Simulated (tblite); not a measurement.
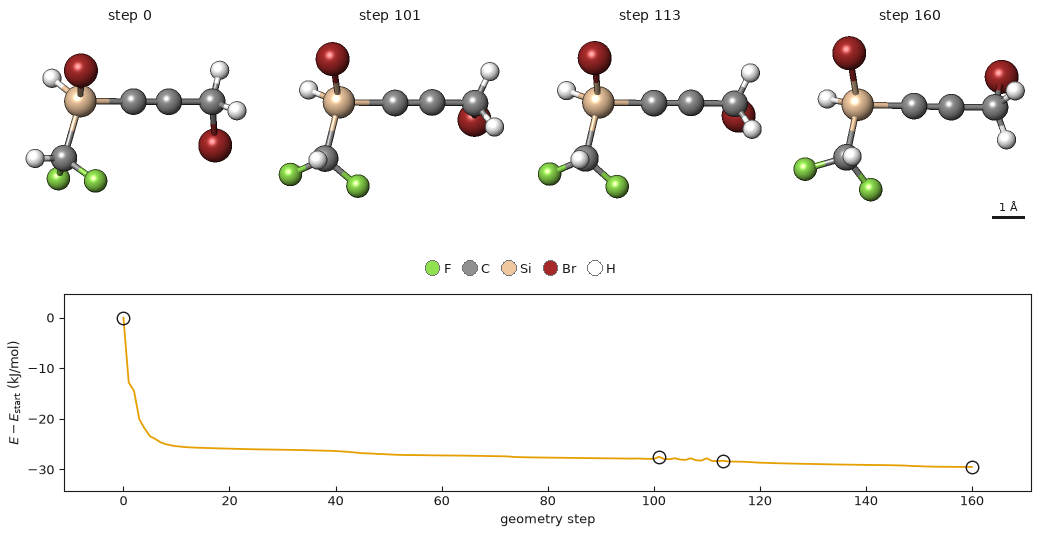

Frames of a relaxation of C4H4Br2F2Si, marked on the history of the run. A ball-and-stick model, seen at a tilt.

Level of theory: GFN2-xTB geometry optimisation, gas phase (tblite 0.8.0). 

**What happens along the run?**

After 160 geometry steps the energy has fallen by 29.5 kJ/mol. The atom that moves furthest after the best rigid fit is a Br atom (2.17 Å). By element the largest moves are Br 2.17 Å, F 1.72 Å, H 1.51 Å, Si 0.42 Å, C 0.32 Å. Among the contacts that change: C–Si 1.879 → 1.937 Å, Br–Si 2.274 → 2.220 Å, C–F 1.406 → 1.361 Å, C–C 1.473 → 1.433 Å. Among the angles between lasting bonds that change: Si–C–H 107.8° → 115.6°, C–Si–H 108.5° → 115.9°, Br–C–H 113.2° → 106.3°. Among other motions, groups turn about C–Si by about 80°. From step 0 to 101: an F atom moves most (1.15 Å), energy −27.5 kJ/mol. From step 101 to 113: a Br atom moves most (0.19 Å), energy −0.78 kJ/mol. From step 113 to 160: a Br atom moves most (1.16 Å), energy −1.23 kJ/mol.

The GFN2-xTB geometry optimisation behind this (13 atoms in its input) took 2.5 s of wall time on one thread of Arm Neoverse N1, with a peak memory of 0.18 GiB. The host was shared with other jobs.
